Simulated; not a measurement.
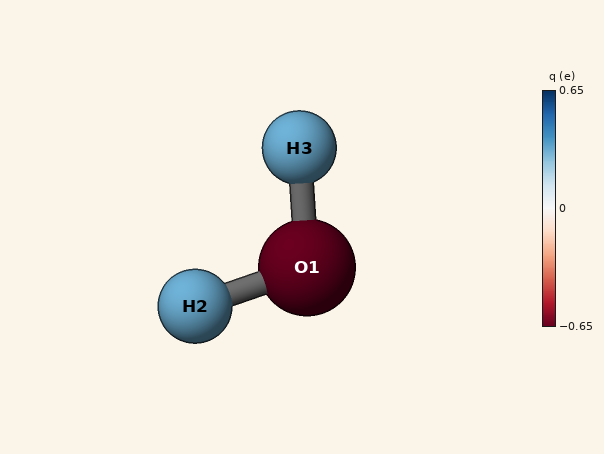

Atoms are coloured by their Mulliken charges. The geometry was computed by an optimisation with PBE0-D4/def2-TZVP. Level of theory: RKS PBE0-D4/def2-TZVP.

Give the Mulliken charges atom by atom.

```json
{"atom": "O1", "value (e)": "−0.65"}
{"atom": "H2", "value (e)": "0.32"}
{"atom": "H3", "value (e)": "0.32"}
```

Mulliken values depend strongly on the basis set and can even reverse the polarity of a bond.

The PBE0-D4/def2-TZVP vibrational analysis behind this (3 atoms in its input) took 0.5 s on 4 threads of Arm Neoverse V2. The host was shared with other jobs. The program was a development build.
